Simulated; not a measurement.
# NbN/AlN/NbN: predicting the conductance of a thicker barrier

Set-up. Plane waves with PAW datasets, PBE. Interfaces are relaxed in a short slab (with D3(BJ) where the barrier is layered), set between ideal electrode layers that go on as semi-infinite leads, and the zero-bias conductance G at 300 K comes from T(E) on a typed mesh. The error is the largest of the program's estimates from energy step, mesh, the leads' potential steps and neutrality; its separate bound for narrow resonances between the energies solved isn't counted and can be far larger. The lower electrode is NbN (rock salt 111), the upper NbN (rock salt 111) and the barrier AlN (zinc blende 111), on a net of side 3.125 Å; d is the distance between the electrodes' last planes.

Runs in hand:

```
planes in the barrier  d (Å)  G (S/m²)  error (%)  lead step (meV)
                    4   7.88   1.81e14         48               25
                    6  10.42   6.47e13         57               24
```

Task: A further run has 8 planes, d = 12.96 Å. Fit G ∝ exp(−βd) to the rows shown and predict its conductance.

Working: Through two points, β = ln(1.81e14 / 6.47e13) / (10.42 − 7.88) = 1.03 / 2.54 = 0.405 Å⁻¹. From the last point shown, G = 6.47e13 × exp(−0.405 × 2.54) = 2.31e13 S/m².

Check: The run gave 1.50e13 S/m², with an error estimate of 52 % and a lead step of 24 meV. The prediction is 1.54 times that, too high by 54 %. That lies within the runs' own error estimates, carried through the fit.

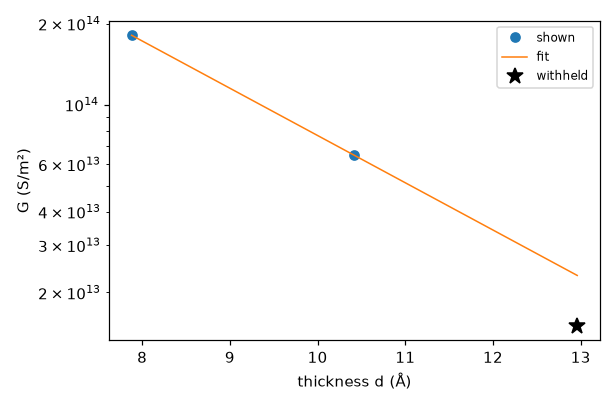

Fit and withheld run.

Caveats: The interfaces are ideal, one cell wide, strained to a common net and relaxed from one registry with their symmetry kept. PBE's gaps are too small, so true decay constants are likely larger where the Fermi level lies deep in a gap. No spin-orbit coupling, phonons, disorder or image charges enter. The rows shown are chosen by tests on error estimates (under 100 to 120 %), lead steps (under 150 meV, though the program warns over 25), intact interfaces and, for fits, a steady trend in the rows shown; the data set holds 414 series of this kind, and not all pass.

Measured cost of this study's runs, whether or not they are used above (PBE, cutoff 420 eV), all on 4 threads of Arm Neoverse V2, shared host:

| run | formula | atoms | k-mesh | wall time |
| --- | --- | --- | --- | --- |
| cell relaxation | NbN | 6 | 12×12×4 | 4.9 s |
| relaxation of atoms | Nb4Al3N7 | 14 | 8×8×1 | 19 s |
| SCF and transmission | Nb8AlN8 | 34 | 12×12×1 | 2.6 min |
| SCF and transmission | Nb16Al3N17 | 36 | 12×12×1 | 3 min |
| SCF and transmission | Nb8Al2N9 | 38 | 12×12×1 | 3.2 min |

[Logs are printed without paths, hosts, clocks, repeated set-up lines and the standing remarks that a program may print on its own settings, such as how far it seeks lower states.]
